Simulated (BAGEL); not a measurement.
**CASCI(6 orbitals)/cc-pVDZ (density fitting with cc-pvdz-jkfit, 5 roots) run of CHFNSi (SMILES N#C[SiH]F)**

Aim: the vertical doublet–quartet gap of CHFNSi at CASCI(6 orbitals)/cc-pVDZ (density fitting with cc-pvdz-jkfit, 5 roots), from 2 runs. 

Program for the calculation: BAGEL 1.2.2.

### Step 1. The structure to begin with

The species is CHFNSi (5 atoms), typed as a doublet with charge 0. SMILES: `N#C[SiH]F`. The shape is that of a PBE0-D4/def2-TZVP optimisation.

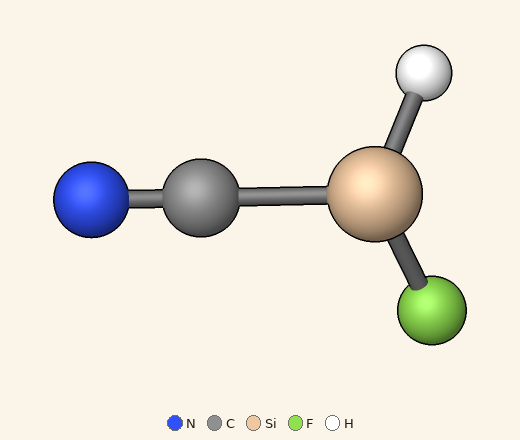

Viewed from a chosen angle; nitrogen blue, carbon grey, silicon light orange, fluorine green, hydrogen white.

### Step 2. The energy at CASCI(6 orbitals)/cc-pVDZ (density fitting with cc-pvdz-jkfit, 5 roots)

job.json

```json
{ "bagel": [

{
  "title": "molecule",
  "basis": "cc-pvdz.json",
  "df_basis": "cc-pvdz-jkfit",
  "angstrom": true,
  "geometry": [
    { "atom": "N", "xyz": [       1.347400,      -1.164000,       1.391300 ] },
    { "atom": "C", "xyz": [       0.713800,      -0.590000,       0.616200 ] },
    { "atom": "Si", "xyz": [      -0.146100,       0.297600,      -0.743500 ] },
    { "atom": "F", "xyz": [      -1.590300,      -0.347100,      -0.917700 ] },
    { "atom": "H", "xyz": [      -0.274900,       1.730000,      -0.387600 ] }
  ]
},

{ "title": "hf", "charge": 1 },

{ "title": "fci", "nstate": 5, "ncore": 16, "nspin": 1, "norb": 6 }

]}
```

The basis set cc-pVDZ is read from a file made from the Basis Set Exchange's data (not shown).

Command:

```
BAGEL_NUM_THREADS=1 BAGEL job.json > job.out
```

The program printed:

```text
* using 1 threads per process

  ===============================================================
  ===============================================================

  *** Geometry ***

  { "atom" : "N", "xyz" : [      2.546217,     -2.199641,      2.629176 ] },
  { "atom" : "C", "xyz" : [      1.348887,     -1.114938,      1.164449 ] },
  { "atom" : "Si", "xyz" : [     -0.276089,      0.562382,     -1.405011 ] },
  { "atom" : "F", "xyz" : [     -3.005231,     -0.655924,     -1.734202 ] },
  { "atom" : "H", "xyz" : [     -0.519486,      3.269226,     -0.732458 ] },

  Number of auxiliary basis functions:      345

  Since a DF basis is specified, we compute 2- and 3-index integrals:
    o Being stored without compression. Storage requirement is 0.012 GB

  Number of basis functions:       65
  Number of electrons      :       37

    * METHOD: MOLECULE                             0.09

[... 13 lines left out ...]
    * SCF iteration converged.
[... 1 line left out ...]
    * Permanent dipole moment:
[... 39 lines left out ...]
     * ci vector, state   0, <S^2> = 0.7500
[... 3 lines left out ...]
     * ci vector, state   1, <S^2> = 0.7500
[... 3 lines left out ...]
     * ci vector, state   2, <S^2> = 0.7500
[... 6 lines left out ...]
       22...a     0.0852231568
       2aa..b    -0.0829589992
       2ba..a    -0.0616258726

     * ci vector, state   3, <S^2> = 0.7500
       a22...     0.8079730622
       a2b.a.     0.3441146515
       a2a.b.     0.3083979167
       a2b..a     0.1788691190
       a2a..b     0.1677062985
       22..a.     0.1008901151
       2a2...     0.0928313677
       .22a..    -0.0895324993
       22...a    -0.0801727633
       a2ab..    -0.0752603496
       2ab.a.     0.0616309868
       a2.2..    -0.0576047120
       a2ba..    -0.0544782437

     * ci vector, state   4, <S^2> = 0.7500
       2a2...    -0.6117202645
       22..a.    -0.5009326353
       22...a     0.3064409995
       2ab.a.    -0.3035867147
       2aa.b.    -0.2095558003
       b2aa..    -0.1626351592
       a22...     0.1448719689
       2ab..a    -0.1227569672
       2aa..b    -0.0982130201
       2ba.a.    -0.0940309145
       a2a.b.     0.0873907404
       a2ab..     0.0840948083
       a2ba..    -0.0785403509
       2aba..     0.0721227369
       b2a.a.    -0.0521194929
       b2.aa.     0.0517832256

    * METHOD: FCI                                  0.08

  ===============================================================
```

Wall time 1.1 s (1 thread of Intel Xeon Platinum 8488C (Sapphire Rapids), shared host); peak memory 0.14 GiB.

The roots found:

| excited state | energy (eV) |
| --- | --- |
| 1 | 4.977 |
| 2 | 6.236 |
| 3 | 6.806 |
| 4 | 6.906 |

### Step 3. The quartet at the same level

input.json

```json
{ "bagel": [

{
  "title": "molecule",
  "basis": "cc-pvdz.json",
  "df_basis": "cc-pvdz-jkfit",
  "angstrom": "true",
  "geometry": [
    { "atom": "N", "xyz": [       1.347400,      -1.164000,       1.391300 ] },
    { "atom": "C", "xyz": [       0.713800,      -0.590000,       0.616200 ] },
    { "atom": "Si", "xyz": [      -0.146100,       0.297600,      -0.743500 ] },
    { "atom": "F", "xyz": [      -1.590300,      -0.347100,      -0.917700 ] },
    { "atom": "H", "xyz": [      -0.274900,       1.730000,      -0.387600 ] }
  ]
},

{ "title": "hf", "charge": 1 },

{ "title": "fci", "nstate": 5, "ncore": 16, "nspin": 3, "norb": 6 }

]}
```

The basis set cc-pVDZ is read from a file made from the Basis Set Exchange's data (not shown).

Command:

```
BAGEL_NUM_THREADS=1 BAGEL input.json > input.out
```

The program printed:

```text
* using 1 threads per process

  ===============================================================
  ===============================================================

  *** Geometry ***

  { "atom" : "N", "xyz" : [      2.546217,     -2.199641,      2.629176 ] },
  { "atom" : "C", "xyz" : [      1.348887,     -1.114938,      1.164449 ] },
  { "atom" : "Si", "xyz" : [     -0.276089,      0.562382,     -1.405011 ] },
  { "atom" : "F", "xyz" : [     -3.005231,     -0.655924,     -1.734202 ] },
  { "atom" : "H", "xyz" : [     -0.519486,      3.269226,     -0.732458 ] },

  Number of auxiliary basis functions:      345

  Since a DF basis is specified, we compute 2- and 3-index integrals:
    o Being stored without compression. Storage requirement is 0.012 GB

  Number of basis functions:       65
  Number of electrons      :       37

    * METHOD: MOLECULE                             0.09

[... 13 lines left out ...]
    * SCF iteration converged.
[... 1 line left out ...]
    * Permanent dipole moment:
[... 39 lines left out ...]
     * ci vector, state   0, <S^2> = 3.7500
[... 13 lines left out ...]
     * ci vector, state   1, <S^2> = 3.7500
[... 10 lines left out ...]
     * ci vector, state   2, <S^2> = 3.7500
       2aaa..    -0.6728749842
       2aa.a.     0.4927938914
       2aa..a     0.3394321227
       a2a.a.    -0.3280997183
       a2a..a    -0.1770516176
       2a.aa.     0.1595225952
       aaa2..     0.0644245609
       baaaa.    -0.0569440484

     * ci vector, state   3, <S^2> = 3.7500
       a2a.a.    -0.6810264586
       a2aa..     0.4306215618
       a2a..a    -0.3964379810
       2aaa..     0.3391686315
       2a.aa.    -0.1095515813
       aa2.a.    -0.1037570906
       2aa.a.    -0.0905530608
       a2.aa.    -0.0887566799
       2aa..a    -0.0814392078
       .2aaa.     0.0781697874
       aa2a..     0.0719174904
       aaa.2.    -0.0659510699
       aa2..a    -0.0604153170

     * ci vector, state   4, <S^2> = 3.7500
       2aa..a    -0.7999545867
       2aa.a.     0.4287855248
       2a..aa    -0.3346585468
       a2a..a    -0.0992100218
       2a.aa.     0.0929506620
       aaab.a     0.0892227979
       baaa.a     0.0853444113
       2aaa..    -0.0779852860
       2.a.aa     0.0778386135
       2a.a.a     0.0737783087

    * METHOD: FCI                                  0.05

  ===============================================================
```

Wall time 1 s (1 thread of Intel Xeon Platinum 8488C (Sapphire Rapids), shared host); peak memory 0.14 GiB.

The roots found:

| excited state | energy (eV) |
| --- | --- |
| 1 | 0.344 |
| 2 | 0.684 |
| 3 | 1.017 |
| 4 | 3.856 |

### Step 4. Outcome

At CASCI(6 orbitals)/cc-pVDZ (density fitting with cc-pvdz-jkfit, 5 roots), 16 inactive orbitals:

| quantity | value |
| --- | --- |
| doublet: energy of the lowest of 5 roots | -481.27544 Eh |
| doublet: lowest excitation energy | 4.98 eV |
| quartet: energy of the lowest of 5 roots | -480.97910 Eh |
| quartet: lowest excitation energy | 0.34 eV |
| vertical energy of the quartet above the doublet | 8.064 eV |

**Reading.** At this shape the quartet lies 8.06 eV (186 kcal/mol) above the doublet.
